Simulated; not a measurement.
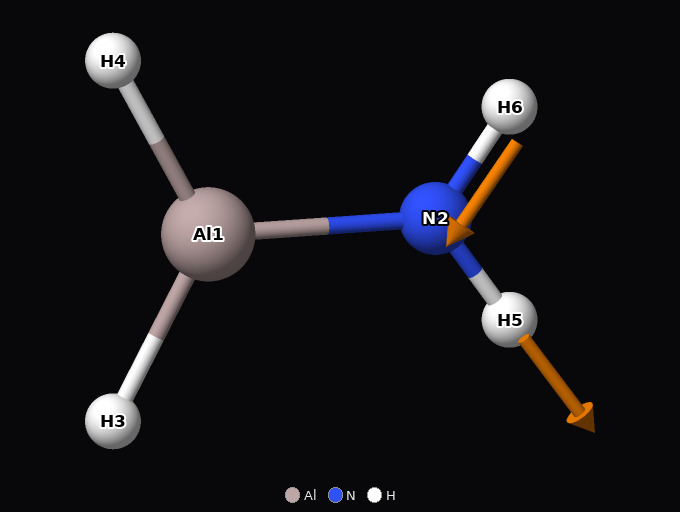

The arrows show one normal mode. Harmonic vibrations computed with RKS PBE0-D4/def2-TZVP at a stationary point of the same level.

Question: What kind of motion is it?

Answer: Mostly out-of-phase stretching of 2 N–H bonds.

Question: At what wavenumber does it lie?

Answer: 3698 cm⁻¹; it is mode 12 of 12 counted from the lowest.

A run of the PBE0-D4/def2-TZVP vibrational analysis behind this (6 atoms in its input) took 11 s of wall time on 4 threads of Arm Neoverse V2. The host was shared with other jobs. The program was a development build.
